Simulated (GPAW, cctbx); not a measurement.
# GeSe: does the functional change the density? PBE, LDA, RPBE and r²SCAN

GeSe, cubic, space group Fm3̄m (No. 225), with a = 5.622 Å. The same cell was run with PBE, LDA, RPBE and r²SCAN in GPAW, and the bars show how far three structure factors of the conventional cell lie from those by PBE. The cell and the atoms were relaxed with PBE first. Core electrons are frozen as in free atoms, for r²SCAN as in those by PBE.

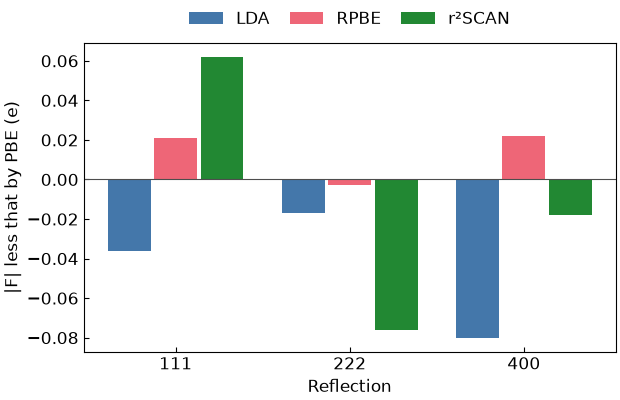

| functional | F(111) (e) | F(222) (e) | F(400) (e) |
| --- | --- | --- | --- |
| PBE | 7.035 | 178.880 | 167.755 |
| LDA | 6.999 | 178.863 | 167.675 |
| RPBE | 7.056 | 178.877 | 167.777 |
| r²SCAN | 7.097 | 178.804 | 167.737 |

The largest difference is −0.080 e, by LDA on 400. For comparison, bonding itself changes |F| of 400 by 0.344 e with PBE, so the choice of functional is a small correction to it. Whether GeSe takes this structure at room conditions isn't tested here.

Unless a measurement is named, the values are calculated.

Measured cost of the runs behind these results (GeSe), on shared hosts:

| program | run | level | atoms | k-mesh | cutoff | hardware | runs | wall time |
| --- | --- | --- | --- | --- | --- | --- | --- | --- |
| GPAW | SCF and density | PBE | 2 | 6×6×6 | 450 eV | 4 MPI ranks of Arm Neoverse V2 | 1 | 3.5 s |
| GPAW | SCF and density | LDA | 2 | 6×6×6 | 450 eV | 4 MPI ranks of Arm Neoverse V2 | 1 | 3.2 s |
| cctbx | structure factors | – | – | – | – | 1 thread of Arm Neoverse V2 | 3 | 0.22 to 0.23 s each |
| GPAW | SCF and density | RPBE | 2 | 6×6×6 | 450 eV | 4 MPI ranks of Arm Neoverse V2 | 1 | 3.3 s |
| GPAW | SCF and density | r2SCAN | 2 | 6×6×6 | 450 eV | 4 MPI ranks of Arm Neoverse V2 | 1 | 4.4 s |

Each time is that of one step. Some steps read the files of earlier runs, which need not all be listed here.
